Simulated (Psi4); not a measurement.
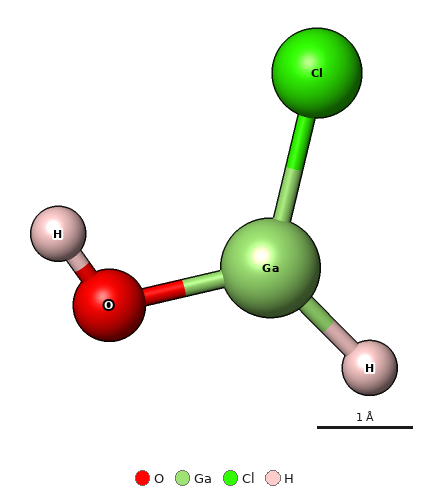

The structure as given in the input (ball-and-stick view, seen at a tilt). Sticks mark near contacts.

## Single-point calculation, with input and output: GaH2ClO

- system: GaH2ClO, SMILES [OH][GaH][Cl]
- method: MN15/6-31G*, RKS (Psi4 1.11)

The geometry comes from this level: PBE0-D4/def2-TZVP.

Input file (calc.in)
```
memory 1600 mb

molecule molecule1 {
  O     -1.152400     0.516000    -0.496900
  Ga     0.470000     0.208100     0.146200
  Cl     0.927500    -1.856600     0.504600
  H     -1.672300    -0.281800    -0.622300
  H      1.477200     1.340600     0.426900
  symmetry c1
}

set globals {
  puream               true
  scf_type             pk
  dft_radial_points    250
  dft_spherical_points 1202
}

e_tot, wfn = energy('mn15/6-31G*', return_wfn=True)
```

Machine: 1 thread of Intel Xeon @ 2.50GHz (Skylake/Cascade Lake), 16 GiB of memory available, shared host.

Launched with:
```bash
psi4 calc.in calc.out -n 1
```

The program's output
```
Psi4 1.11 release

   => Loading Basis Set <=

    Name: 6-31G*
    Role: ORBITAL
    Keyword: BASIS

         ---------------------------------------------------------
                                   SCF
                              RKS Reference
                        1 Threads,   1525 MiB Core
         ---------------------------------------------------------

  ==> Geometry <==

    Molecular point group: c1
    Full point group: C1

    Geometry (in Angstrom), charge = 0, multiplicity = 1:

       Center              X                  Y                   Z               Mass
    ------------   -----------------  -----------------  -----------------  -----------------
         O           -1.531379267444     0.854454551066    -0.657495556295    15.994914619570
         GA           0.091020732556     0.546554551066    -0.014395556295    68.925573500000
         CL           0.548520732556    -1.518145448934     0.344004443705    34.968852682000
         H           -2.051279267444     0.056654551066    -0.782895556295     1.007825032230
         H            1.098220732556     1.679054551066     0.266304443705     1.007825032230

  Running in c1 symmetry.

  Rotational constants: A =      0.51299  B =      0.11340  C =      0.09287 [cm^-1]
  Rotational constants: A =  15379.12728  B =   3399.55593  C =   2784.12510 [MHz]
  Nuclear repulsion =  255.054728086578365

  Charge       = 0
  Multiplicity = 1
  Electrons    = 58
  Nalpha       = 29
  Nbeta        = 29

  ==> Algorithm <==

  SCF Algorithm Type is PK.
  DIIS enabled.
  MOM disabled.
  Fractional occupation disabled.
  Guess Type is SAD.
  Energy threshold   = 1.00e-06
  Density threshold  = 1.00e-06
  Integral threshold = 1.00e-12

  ==> Primary Basis <==

  Basis Set: 6-31G*
    Blend: 6-31G*
    Number of shells: 30
    Number of basis functions: 68
    Number of Cartesian functions: 73
    Spherical Harmonics?: true
    Max angular momentum: 2

  ==> DFT Potential <==

   => LibXC <=

    Version 7.1.2

   => Composite Functional: MN15 <=

   MN15 Hybrid Meta-GGA Exchange-Correlation Functional

    Deriv               =              1
    GGA                 =           TRUE
    Meta                =           TRUE

    Exchange Hybrid     =           TRUE
    MP2 Hybrid          =          FALSE

   => Exchange Functionals <=

    1.0000   XC_HYB_MGGA_X_MN15

   => Exact (HF) Exchange <=

    0.4400               HF

   => Correlation Functionals <=

    1.0000   XC_MGGA_C_MN15

   => LibXC Density Thresholds  <==

    XC_MGGA_C_MN15:  1.00E-15
    XC_HYB_MGGA_X_MN15:  1.00E-15

   => Molecular Quadrature <=

    Radial Scheme          =       TREUTLER
    Pruning Scheme         =           NONE
    Nuclear Scheme         =       TREUTLER

    Blocking Scheme        =         OCTREE
    BS radius alpha        =              1
    Pruning alpha          =              1
    Radial Points          =            250
    Spherical Points       =           1202
    Total Points           =        1427223
    Total Blocks           =           9381
    Max Points             =            256
    Max Functions          =             66
    Weights Tolerance      =       1.00E-15

  ==> Integral Setup <==

  Using in-core PK algorithm.
   Calculation information:
      Number of atoms:                   5
      Number of AO shells:              30
      Number of primitives:             93
      Number of atomic orbitals:        73
      Number of basis functions:        68

      Integral cutoff                 1.00e-12
      Number of threads:                 1

  Performing in-core PK
  Using 5506062 doubles for integral storage.
  We computed 95967 shell quartets total.
  Whereas there are 108345 unique shell quartets.

  ==> DiskJK: Disk-Based J/K Matrices <==

    J tasked:                  Yes
    K tasked:                  Yes
    wK tasked:                  No
    Memory [MiB]:              163
    Schwarz Cutoff:          1E-12

  Cached 16.7% of DFT collocation blocks in 0.840 [GiB].

  Minimum eigenvalue in the overlap matrix is 2.4488829574E-02.
  Reciprocal condition number of the overlap matrix is 6.4279088762E-03.
    Using symmetric orthogonalization.

  ==> Pre-Iterations <==

  SCF Guess: Superposition of Atomic Densities via on-the-fly atomic UHF (no occupation information).

   -------------------------
    Irrep   Nso     Nmo
   -------------------------
     A         68      68
   -------------------------
    Total      68      68
   -------------------------

  ==> Iterations <==

                        Total Energy        Delta E     RMS |[F,P]|

   @RKS iter SAD: -2457.74407701200107   -2.45774e+03   0.00000e+00
   @RKS iter   1: -2459.40617557762425   -1.66210e+00   4.41956e-02 DIIS/ADIIS
   @RKS iter   2: -2429.22519633488355    3.01810e+01   1.45131e-01 ADIIS
   @RKS iter   3: -2459.84110431503723   -3.06159e+01   4.46501e-02 DIIS/ADIIS
   @RKS iter   4: -2461.34274485780406   -1.50164e+00   2.21262e-03 DIIS/ADIIS
   @RKS iter   5: -2461.33892189981088    3.82296e-03   2.74715e-03 DIIS/ADIIS
   @RKS iter   6: -2461.35223790581040   -1.33160e-02   2.52144e-04 DIIS/ADIIS
   @RKS iter   7: -2461.35238670500621   -1.48799e-04   5.01426e-05 DIIS
   @RKS iter   8: -2461.35239156820717   -4.86320e-06   1.58430e-05 DIIS
   @RKS iter   9: -2461.35239214939520   -5.81188e-07   3.03209e-06 DIIS
   @RKS iter  10: -2461.35239217328171   -2.38865e-08   4.82622e-07 DIIS
  Energy and wave function converged.

  ==> Post-Iterations <==

   Electrons on quadrature grid:
      Ntotal   =   57.9999999857 ; deviation = -1.432e-08

    Orbital Energies [Eh]
    ---------------------

    Doubly Occupied:

       1A   -370.065999     2A   -100.345940     3A    -44.933317
       4A    -40.403079     5A    -40.400857     6A    -40.400032
       7A    -18.840120     8A     -9.150909     9A     -7.177872
      10A     -7.171185    11A     -7.169841    12A     -5.300754
      13A     -3.800103    14A     -3.790216    15A     -3.785611
      16A     -1.039076    17A     -0.945968    18A     -0.939579
      19A     -0.935843    20A     -0.935250    21A     -0.922317
      22A     -0.831821    23A     -0.554789    24A     -0.473568
      25A     -0.410106    26A     -0.383775    27A     -0.380392
      28A     -0.359577    29A     -0.354091

    Virtual:

      30A     -0.025631    31A      0.004100    32A      0.066103
      33A      0.114094    34A      0.130703    35A      0.173754
      36A      0.204846    37A      0.222211    38A      0.249536
      39A      0.396724    40A      0.398214    41A      0.461878
      42A      0.499436    43A      0.520119    44A      0.548345
      45A      0.602362    46A      0.624319    47A      0.714063
      48A      0.901917    49A      0.903503    50A      0.914671
      51A      0.949022    52A      0.982417    53A      1.007969
      54A      1.009713    55A      1.148400    56A      1.211633
      57A      1.256302    58A      1.568946    59A      1.777012
      60A      1.897409    61A      1.912826    62A      2.144001
      63A      2.429998    64A      2.771015    65A      2.803470
      66A      2.849146    67A      2.921623    68A      3.039245

    Final Occupation by Irrep:
              A
    DOCC [    29 ]
    NA   [    29 ]
    NB   [    29 ]

  @RKS Final Energy: -2461.35239217328171

   => Energetics <=

    Nuclear Repulsion Energy =            255.0547280865783648
    One-Electron Energy =               -3931.6050377162596305
    Two-Electron Energy =                1279.6077861938031219
    DFT Exchange-Correlation Energy =     -64.4098687374035990
    Empirical Dispersion Energy =           0.0000000000000000
    VV10 Nonlocal Energy =                  0.0000000000000000
    Total Energy =                      -2461.3523921732812596

Computation Completed

Properties will be evaluated at   0.000000,   0.000000,   0.000000 [a0]

Properties computed using the SCF density matrix

 Multipole Moments:

 ------------------------------------------------------------------------------------
     Multipole            Electronic (a.u.)      Nuclear  (a.u.)        Total (a.u.)
 ------------------------------------------------------------------------------------

 L = 1.  Multiply by 2.5417464519 to convert [e a0] to [Debye]
 Dipole X            :          1.9241056           -1.9985696           -0.0744640
 Dipole Y            :          0.7342495           -0.5554586            0.1787909
 Dipole Z            :          0.6642035           -0.7081602           -0.0439567
 Magnitude           :                                                    0.1986033

 ------------------------------------------------------------------------------------

	total time  =         87 seconds =       1.45 minutes

    Psi4 run time: 0:01:26.82
```

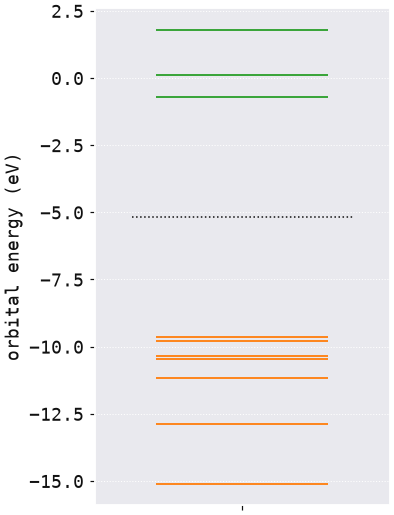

Orbital energies near the frontier; the dotted line parts filled from empty levels, and levels within 0.02 eV of each other stand side by side. Highest filled −9.64 eV, lowest empty −0.70 eV, 8.94 eV apart.

Summary

- outcome: converged
- total energy: −2461.352392 hartree
- basis functions: 68
- HOMO: −9.64 eV
- LUMO: −0.70 eV
- dipole moment: 0.50 D
- wall time: 89 s
- peak memory: 1.3 GiB
